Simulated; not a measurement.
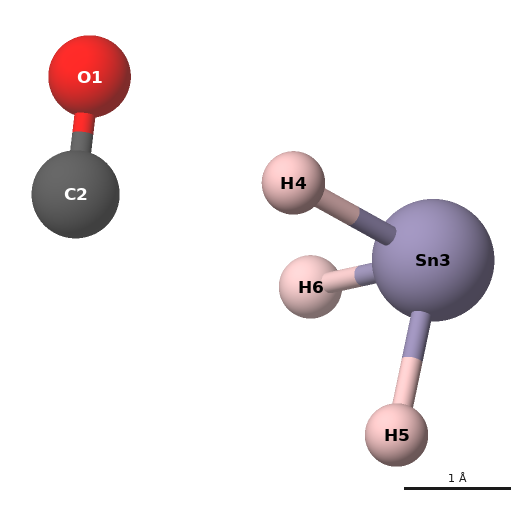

State: charge −1, singlet. Computed geometry: PBE-D4/def2-SVPD optimisation. No frequency run is at hand to confirm it as a minimum.

Q: What is the geometry at Sn3?

A: Sn3 has 3 neighbours (H4 at 1.82, H5 at 1.82, H6 at 1.82 Å); the arrangement is trigonal pyramidal.

Time and hardware: the calculation behind this (6 atoms in its input) took 39 s of wall time on 2 threads of Arm Neoverse V2. The host was shared with other jobs. The program was a development build.
